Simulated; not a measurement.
## C2H3ClS: geometry relaxation

- system: C2H3ClS
- method: RKS BHLYP-D4/def2-SVP

It belongs to a series of runs on one base structure; here: end point A relaxed.

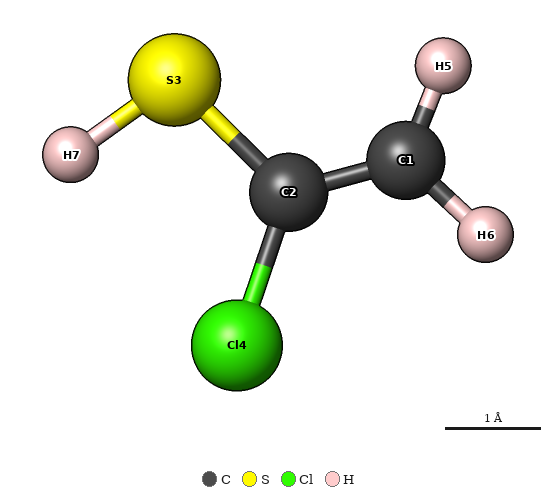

Figure 1. The structure as given in the input (ball-and-stick view, seen on its broad side; atoms are numbered from 1 in the order of the input). Bond lengths as drawn: C–C 1.28 Å, C–Cl 1.71 Å, C–H 1.07 to 1.15 Å, C–S 1.69 Å and H–S 1.35 Å.

**The input**
```yaml
crystal:
  periodic: [false, false, false]
  atoms:
    - { symbol: C, position_ang: [-0.6863, 0.8265, 0.2582] }
    - { symbol: C, position_ang: [0.0147, -0.1581, -0.158] }
    - { symbol: S, position_ang: [1.3533, -0.6895, 0.7315] }
    - { symbol: Cl, position_ang: [-0.2857, -0.9807, -1.6222] }
    - { symbol: H, position_ang: [-0.5154, 1.4057, 1.1436] }
    - { symbol: H, position_ang: [-1.5936, 1.2164, -0.3306] }
    - { symbol: H, position_ang: [1.7742, -1.6883, -0.0683] }
basis:
  gaussian: { orbitals: def2-SVP }
hamiltonian:
  xc: bhlyp
  dispersion: d4
relax:
  f_tol: 0.015
  max_steps: 40
```

Launch command:
```bash
dft run input.yaml --threads 1 --pin off --max-ram 2048MiB --backend cpu --events-out ev --progress --plain --runs-dir out
```

**Log**
```
Error: YAML parse error: error: line 14 column 7: hamiltonian.xc: unknown variant `bhlyp`, expected one of `lda`, `lda-pw`, `pw92`, `pbe`, `pbesol`, `rpbe`, `revpbe`, `blyp`, `pbe0`, `revpbe0`, `b3lyp`, `b3lyp5`, `hse06`, `wpbeh`, `hiss`, `lc_wpbe`, `cam_b3lyp`, `hf`, `r2scan`, `r2scanh`, `r2scan0`, `r2scan50`
  --> <input>:14:7
   |
12 |   gaussian: { orbitals: def2-SVP }
13 | hamiltonian:
14 |   xc: bhlyp
   |       ^ hamiltonian.xc: unknown variant `bhlyp`, expected one of `lda`, `lda-pw`, `pw92`, `pbe`, `pbesol`, `rpbe`, `revpbe`, `blyp`, `pbe0`, `revpbe0`, `b3lyp`, `b3lyp5`, `hse06`, `wpbeh`, `hiss`, `lc_wpbe`, `cam_b3lyp`, `hf`, `r2scan`, `r2scanh`, `r2scan0`, `r2scan50`
15 |   dispersion: d4
16 | relax:
   |
```

**What the run reported**

```tsv
quantity	value
outcome	refused by the program
hardware	1 CPU thread, shared host
```

**What went wrong**

The program refused the input: “YAML parse error: error: line 14 column 7: hamiltonian.xc: unknown variant `bhlyp`, expected one of `lda`, `lda-pw`, `pw92`, `pbe`, `pbesol`, `rpbe`, `revpbe`, `blyp`, `pbe0`, `revpbe0`, `b3lyp`, `b3lyp5`, `hse06`, `wpbeh`, `hiss`, `lc_wpbe`, `cam_b3lyp`, `hf`, `r2scan`, `r2scanh`, `r2scan0`, `r2scan50` --> …”

Time and hardware: the BHLYP-D4/def2-SVP relaxation behind this (7 atoms in its input) lasted 0.36 s of wall time on one thread (processor not recorded). The program was a development build.
